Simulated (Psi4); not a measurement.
## Single-point calculation of SiH$_{3}$

System: SiH$_{3}$, multiplicity 2, SMILES [SiH3].
Method: HF/6-311G**, UHF (Psi4 1.11).

The geometry comes from this level: PBE0-D4/def2-TZVP.

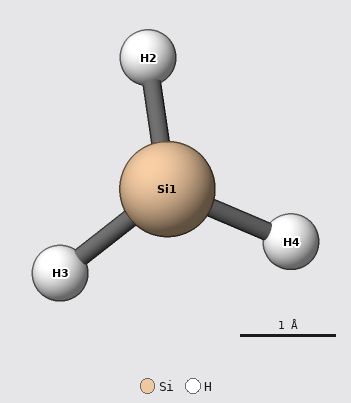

*The input geometry (ball-and-stick view, seen at a tilt; atoms are numbered from 1 in the order of the input).*

## Input (run.py)
```python
import psi4

psi4.set_memory('1600 MB')
psi4.set_num_threads(1)
psi4.set_output_file('output.dat', False)

m = psi4.geometry("""
0 2
Si     0.293780    -0.026900    -0.164030
H      0.559150     0.665300     1.123900
H     -0.224040    -1.401650     0.060130
H     -0.628890     0.763250    -1.019990
units angstrom
symmetry c1
""")

psi4.set_options({
    'basis': '6-311G**',
    'reference': 'uhf',
    'puream': True,
    'scf_type': 'pk',
    'maxiter': 100,
})

e_tot = psi4.energy('hf', molecule=m)
print('E =', round(e_tot, 9))
```

Run on 1 thread of AMD EPYC (Zen 5), 16 GiB of memory available, shared host.

Run as:
```bash
python run.py
```

## What the program printed
```
Psi4 1.11 release

   => Loading Basis Set <=

    Name: 6-311G**
    Role: ORBITAL
    Keyword: BASIS

         ---------------------------------------------------------
                                   SCF
                              UHF Reference
                        1 Threads,   1525 MiB Core
         ---------------------------------------------------------

  ==> Geometry <==

    Molecular point group: c1
    Full point group: C1

    Geometry (in Angstrom), charge = 0, multiplicity = 2:

       Center              X                  Y                   Z               Mass
    ------------   -----------------  -----------------  -----------------  -----------------
         SI           0.038203226073    -0.003498082856    -0.021330828105    27.976926534650
         H            0.303573226073     0.688701917144     1.266599171895     1.007825032230
         H           -0.479616773927    -1.378248082856     0.202829171895     1.007825032230
         H           -0.884466773927     0.786651917144    -0.877290828105     1.007825032230

  Running in c1 symmetry.

  Rotational constants: A =      4.70245  B =      4.70238  C =      2.77977 [cm^-1]
  Rotational constants: A = 140975.81792  B = 140973.94612  C =  83335.43846 [MHz]
  Nuclear repulsion =   15.603296005737015

  Charge       = 0
  Multiplicity = 2
  Electrons    = 17
  Nalpha       = 9
  Nbeta        = 8

  ==> Algorithm <==

  SCF Algorithm Type is PK.
  DIIS enabled.
  MOM disabled.
  Fractional occupation disabled.
  Guess Type is SAD.
  Energy threshold   = 1.00e-06
  Density threshold  = 1.00e-06
  Integral threshold = 1.00e-12

  ==> Primary Basis <==

  Basis Set: 6-311G**
    Blend: 6-311G**
    Number of shells: 24
    Number of basis functions: 44
    Number of Cartesian functions: 45
    Spherical Harmonics?: true
    Max angular momentum: 2

  ==> Integral Setup <==

  Using in-core PK algorithm.
   Calculation information:
      Number of atoms:                   4
      Number of AO shells:              24
      Number of primitives:             41
      Number of atomic orbitals:        45
      Number of basis functions:        44

      Integral cutoff                 1.00e-12
      Number of threads:                 1

  Performing in-core PK
  Using 981090 doubles for integral storage.
  We computed 45150 shell quartets total.
  Whereas there are 45150 unique shell quartets.

  ==> DiskJK: Disk-Based J/K Matrices <==

    J tasked:                  Yes
    K tasked:                  Yes
    wK tasked:                  No
    Memory [MiB]:             1144
    Schwarz Cutoff:          1E-12

  Minimum eigenvalue in the overlap matrix is 1.7402815540E-02.
  Reciprocal condition number of the overlap matrix is 3.8658293640E-03.
    Using symmetric orthogonalization.

  ==> Pre-Iterations <==

  SCF Guess: Superposition of Atomic Densities via on-the-fly atomic UHF (no occupation information).

   -------------------------
    Irrep   Nso     Nmo
   -------------------------
     A         44      44
   -------------------------
    Total      44      44
   -------------------------

  ==> Iterations <==

                        Total Energy        Delta E     RMS |[F,P]|

   @UHF iter SAD:  -290.09795162649050   -2.90098e+02   0.00000e+00
   @UHF iter   1:  -290.61073426214659   -5.12783e-01   4.09326e-03 ADIIS/DIIS
   @UHF iter   2:  -290.62903306174667   -1.82988e-02   1.21888e-03 ADIIS/DIIS
   @UHF iter   3:  -290.63124083904995   -2.20778e-03   4.09127e-04 ADIIS/DIIS
   @UHF iter   4:  -290.63188469490046   -6.43856e-04   8.80216e-05 DIIS
   @UHF iter   5:  -290.63192332737390   -3.86325e-05   2.78156e-05 DIIS
   @UHF iter   6:  -290.63192756257894   -4.23521e-06   6.96248e-06 DIIS
   @UHF iter   7:  -290.63192776200901   -1.99430e-07   1.31710e-06 DIIS
   @UHF iter   8:  -290.63192776758200   -5.57299e-09   3.00457e-07 DIIS
  Energy and wave function converged.

  ==> Post-Iterations <==

   @Spin Contamination Metric:   4.289036648E-03
   @S^2 Expected:                7.500000000E-01
   @S^2 Observed:                7.542890366E-01
   @S   Expected:                5.000000000E-01
   @S   Observed:                5.000000000E-01

    Orbital Energies [Eh]
    ---------------------

    Alpha Occupied:

       1A    -68.788382     2A     -6.135872     3A     -4.249740
       4A     -4.239435     5A     -4.239435     6A     -0.729299
       7A     -0.490991     8A     -0.490989     9A     -0.334506

    Alpha Virtual:

      10A      0.132184    11A      0.132185    12A      0.150176
      13A      0.250479    14A      0.261645    15A      0.261646
      16A      0.363089    17A      0.506171    18A      0.506174
      19A      0.603507    20A      0.735955    21A      0.735955
      22A      0.877328    23A      1.055428    24A      1.055431
      25A      1.323537    26A      1.345330    27A      1.345331
      28A      1.525187    29A      1.642223    30A      1.642224
      31A      1.783219    32A      1.861880    33A      1.861884
      34A      2.098197    35A      2.382510    36A      2.382511
      37A      2.839826    38A      2.879915    39A      2.879920
      40A      5.980370    41A     12.110376    42A     12.249707
      43A     12.249710    44A    143.753348

    Beta Occupied:

       1A    -68.781742     2A     -6.126921     3A     -4.235114
       4A     -4.235114     5A     -4.226021     6A     -0.681907
       7A     -0.483596     8A     -0.483594

    Beta Virtual:

       9A      0.037353    10A      0.149130    11A      0.149131
      12A      0.167441    13A      0.272065    14A      0.272065
      15A      0.303332    16A      0.389493    17A      0.522841
      18A      0.522844    19A      0.621685    20A      0.779344
      21A      0.779345    22A      0.939746    23A      1.063861
      24A      1.063863    25A      1.361189    26A      1.361189
      27A      1.368234    28A      1.525822    29A      1.650926
      30A      1.650928    31A      1.788839    32A      1.866295
      33A      1.866298    34A      2.101658    35A      2.386064
      36A      2.386065    37A      2.842004    38A      2.882583
      39A      2.882589    40A      5.993257    41A     12.130146
      42A     12.253101    43A     12.253104    44A    143.758379

    Final Occupation by Irrep:
              A
    DOCC [     8 ]
    SOCC [     1 ]
    NA   [     9 ]
    NB   [     8 ]

  @UHF Final Energy:  -290.63192776758200

   => Energetics <=

    Nuclear Repulsion Energy =             15.6032960057370147
    One-Electron Energy =                -433.5177984447617519
    Two-Electron Energy =                 127.2825746714427453
    Total Energy =                       -290.6319277675819421

  UHF NO Occupations:
  HONO-2 :    7  A 1.9997402
  HONO-1 :    8  A 1.9983782
  HONO-0 :    9  A 1.0000000
  LUNO+0 :   10  A 0.0016218
  LUNO+1 :   11  A 0.0002598
  LUNO+2 :   12  A 0.0002597
  LUNO+3 :   13  A 0.0000041

Computation Completed

Properties will be evaluated at   0.000000,   0.000000,   0.000000 [a0]

Properties computed using the SCF density matrix

 Multipole Moments:

 ------------------------------------------------------------------------------------
     Multipole            Electronic (a.u.)      Nuclear  (a.u.)        Total (a.u.)
 ------------------------------------------------------------------------------------

 L = 1.  Multiply by 2.5417464519 to convert [e a0] to [Debye]
 Dipole X            :          1.1147587           -0.9933632            0.1213955
 Dipole Y            :         -0.1020752            0.0909574           -0.0111178
 Dipole Z            :         -0.6224343            0.5546458           -0.0677885
 Magnitude           :                                                    0.1394839

 ------------------------------------------------------------------------------------

	total time  =          1 seconds =       0.02 minutes
```

## Standard output
```
E = -290.631927768
```

## Summary

```tsv
quantity	value
outcome	converged
total energy	−290.631928 hartree
basis functions	44
⟨S²⟩	0.754
dipole moment	0.35 D
wall time	2.4 s
peak memory	0.19 GiB
```
